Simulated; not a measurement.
# C2H6AlI: rigid scan of one bond length

How does the energy of C2H6AlI change as one bond is stretched? The task is a rigid scan of one bond length, for C2H6AlI.

All numbers are computed with the Python package of the program. Level of theory: r2SCAN+D3(BJ)/def2-SVP.

## Step 1: Starting point

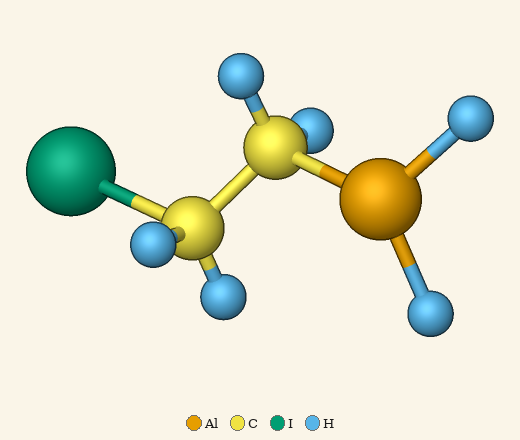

The starting structure, viewed from a chosen angle; aluminium amber, carbon yellow, iodine teal, hydrogen blue.

Input file c2h6ali.xyz:

```xyz
10

Al   -0.24430    1.68920    0.16230
C    -0.28130   -0.24010    0.49090
C     0.60800   -0.95930   -0.49860
I     0.70120   -3.04940   -0.09150
H    -0.50830    2.20710   -1.37440
H    -0.99590    2.67920    1.24080
H     0.09490   -0.40740    1.53670
H    -1.27670   -0.60100    0.37920
H     0.30070   -0.78100   -1.48630
H     1.68480   -0.58850   -0.35620
```

## Step 2: The script

scan.py reads:

```python
"""Potential curve of C2H6AlI along one bond."""

import dft
import matplotlib.pyplot as plt
import numpy as np

BASIS = "def2-SVP"
FUNCTIONAL = "r2scan"
DISPERSION = "d3bj"


def main() -> None:
    mol = dft.Crystal.molecule_from_extxyz("c2h6ali.xyz")

    symbols = [site.symbol for site in mol.cartesian_sites]
    start = np.array([site.position_ang for site in mol.cartesian_sites])
    axis = (start[6] - start[1]) / np.linalg.norm(start[6] - start[1])
    moving = [6]
    lengths, energies = [0.96, 1.03, 1.12, 1.24, 1.4, 1.69, 2.02, 2.47], []
    for length in lengths:
        xyz = start.copy()
        xyz[moving] += (length - np.linalg.norm(start[6] - start[1])) * axis
        point = dft.Crystal.molecule()
        for symbol, xyz in zip(symbols, xyz):
            point = point.atom(symbol, xyz.tolist())
        calculation = point.calculation().basis(gaussian=BASIS).functional(FUNCTIONAL, dispersion=DISPERSION)
        summary = calculation.run(threads=1, backend="cpu").report
        energies.append(summary["free_energy_ev"])
        print(f"r = {length:6.3f} A  E = {energies[-1]:.5f} eV  <S^2> = {abs(summary['mean_field']['state']['spin_squared']):.3f}")

    print("energy above the lowest point (eV):", [round(e - min(energies), 3) for e in energies])
    plt.figure(figsize=(4.5, 3))
    plt.plot(lengths, np.array(energies) - min(energies), "o-")
    plt.xlabel("bond length (A)")
    plt.ylabel("E - E(min) (eV)")
    plt.tight_layout()
    plt.savefig("scan.png", dpi=100)


if __name__ == "__main__":
    main()
```

## Step 3: Running it

The run is started by

```
> python scan.py
```

The log of the run:

```text
DeckWarning: the engine holds no damping parameters fitted to this dispersion correction and functional, so the run takes those fitted to r2scan beside the three-body term, which d3bj leaves out (hamiltonian.dispersion, under Limitations)
r =  0.960 A  E = -16865.48783 eV  <S^2> = 0.000
r =  1.030 A  E = -16865.83351 eV  <S^2> = 0.000
r =  1.120 A  E = -16865.92969 eV  <S^2> = 0.000
r =  1.240 A  E = -16865.69851 eV  <S^2> = 0.000
r =  1.400 A  E = -16865.09235 eV  <S^2> = 0.000
r =  1.690 A  E = -16863.80912 eV  <S^2> = 0.000
r =  2.020 A  E = -16862.53055 eV  <S^2> = 0.000
r =  2.470 A  E = -16861.27634 eV  <S^2> = 0.000
energy above the lowest point (eV): [0.442, 0.096, 0.0, 0.231, 0.837, 2.121, 3.399, 4.653]
```

(Warnings from the package without file and line.)

Run time: 40 s. Hardware: 1 thread of Arm Neoverse V2, shared host; peak memory 0.27 GiB.

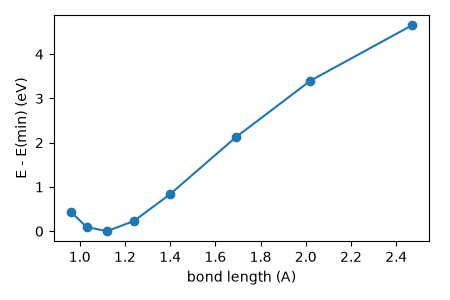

scan.png, as the script drew it.

Lines on the test bed's own set-up are left out of the output.

## Step 4: Run by run

From the records of these 8 runs:

| run | distance (Å) | energy from run 3 (eV) | SCF cycles | CPU time (s) |
| --- | --- | --- | --- | --- |
| 1 | 0.96 | 0.4419 | 16 | 4.8 |
| 2 | 1.03 | 0.0962 | 16 | 4.7 |
| 3 | 1.12 | 0.0000 | 16 | 4.8 |
| 4 | 1.24 | 0.2312 | 17 | 5.1 |
| 5 | 1.40 | 0.8373 | 16 | 4.8 |
| 6 | 1.69 | 2.1206 | 16 | 4.7 |
| 7 | 2.02 | 3.3991 | 18 | 5.2 |
| 8 | 2.47 | 4.6533 | 21 | 5 |

## Step 5: Results

```
                  quantity     value
             runs compared         8
           range of energy  4.653 eV
lowest point, distance (Å)      1.12
```

In words: The curve has its lowest point inside the range, at 1.12. The ends stand 0.442 and 4.65 eV above it. The distance scanned is the script's pair 1, 6. What to keep in mind:
- The rest of the molecule is held rigid at a force-field or estimated start geometry, and the basis set is modest; single-reference methods fail as a bond breaks.
- def2 sets replace the cores of elements past krypton by effective core potentials.
- The orbitals are restricted, so S² is zero by construction.
- Toward dissociation an unrestricted state lies under the restricted one, by 1 to 2 eV or more.
- A dispersion term here runs with damping parameters fitted for another variant or functional.
